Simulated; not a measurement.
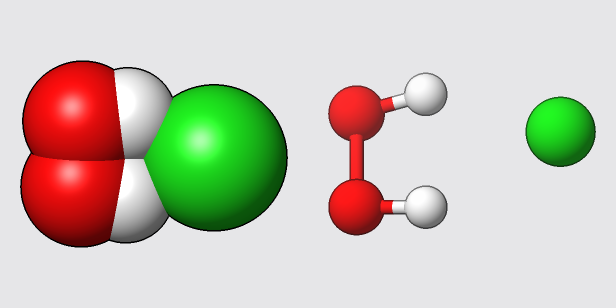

Two views of one molecule. Colours: chlorine green, oxygen red, hydrogen white.

State: charge −1, singlet. The geometry was computed by an optimisation with PBE-D4/def2-SVPD. No frequency run is at hand to confirm it as a minimum.

Which formula does it have?

Answer. ClH2O2(-), 5 atoms: 1 chlorine, 2 hydrogen and 2 oxygen. Judged by distances it falls into 2 fragments: Cl, H2O2.

Write the SMILES.

Answer. OO.[Cl-]

How many sets of symmetry-equivalent atoms are there?

Answer. 3: 1 Cl, 2 O, 2 H.

Count the bonded pairs by element.

Answer. 2 O–H, 1 O–O.

Timing: the run behind this (5 atoms in its input) took 32 s on 2 threads (processor not recorded). The program was a development build.
